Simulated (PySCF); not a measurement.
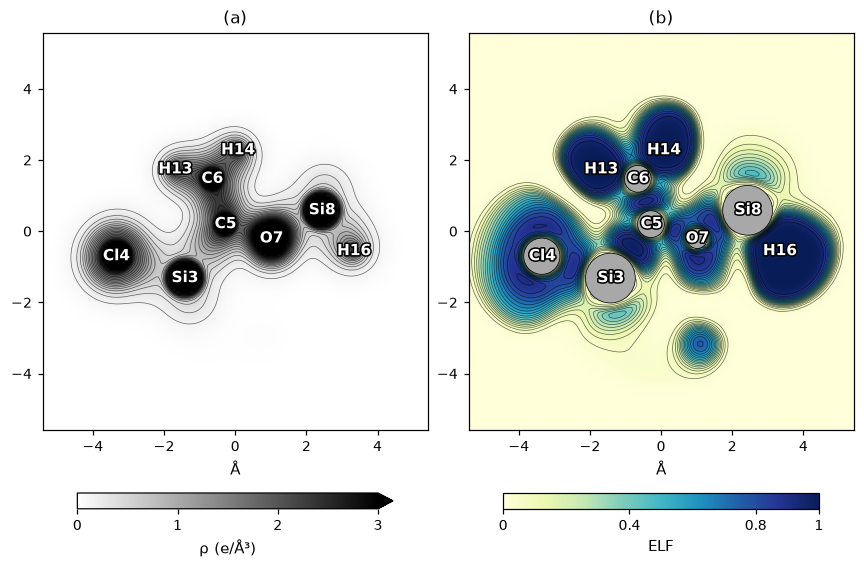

*C4H9ClOSi2. (a) total electron density; (b) electron localisation function on the plane of atoms C5, C6 and H14. Grey discs cover the atomic cores in the ELF map.*

Geometry: GFN2-xTB.

Method: wB97X-D/def2-SVPD, SCF density, gas phase in PySCF.

The calculation's input:

```
{"job": {"kind": "uv", "xc": "wB97X-D", "basis": "def2-SVPD", "nstates": 8, "ntriplets": 3}, "charge": 0, "multiplicity": 1}
C      2.365638     1.284286    -0.087194
C      2.246149     0.004372    -0.408151
Si     1.213821    -1.233073     0.570757
Cl     1.535842    -3.086608    -0.177560
C     -0.619313    -0.787744     0.370975
C     -1.569833    -1.548063    -0.156589
O     -0.839468     0.467121     0.843345
Si    -2.147032     1.432785     0.889053
H      2.946381     1.976512    -0.677330
H      1.881377     1.697207     0.782143
H      2.753679    -0.354565    -1.296945
H      1.565202    -1.234819     1.992450
H     -1.342902    -2.534133    -0.516747
H     -2.589829    -1.209081    -0.239506
H     -3.205543     0.849702     1.715980
H     -1.532847     2.606401     1.491159
H     -2.668319     1.681733    -0.456287
```

Run with:

```sh
OMP_NUM_THREADS=1 python probes_run.py task.json out
```

Q: Interpret the plot.

A:
- The plane passes through Si, Cl, C, O and H nuclei.
- C–C (1.33 Å): ρ is about 2.3 e/Å³ halfway; the ELF peaks at about 0.95 between the atoms; a multiple bond.
- C–O (1.36 Å): ρ is about 2.3 e/Å³ halfway, with its minimum of 1.9 e/Å³ about 0.5 Å from C; the ELF peaks at about 0.90 between the atoms: a polar covalent bond.
- Si–O (1.63 Å): ρ is about 1.1 e/Å³ halfway; the ELF peaks at about 0.90 between the atoms; a polar covalent bond.
- C–Si (1.90 Å): the density is about 0.97 e/Å³ at the midpoint; the ELF peaks at about 1 between the atoms; localised, covalent bonding.
- Si–Cl (2.02 Å): the density is about 0.92 e/Å³ at the midpoint; the ELF peaks at about 0.90 between the atoms; a shared but strongly polarised pair.
- The ELF also peaks beside Cl4, away from the bonds: lone-pair regions.

Run time: the TDDFT wB97X-D/def2-SVPD run behind this (17 atoms in its input) took 79 s of wall time on one thread of Arm Neoverse V2, with a peak memory of 1.1 GiB. The host was shared, so the time is rough.
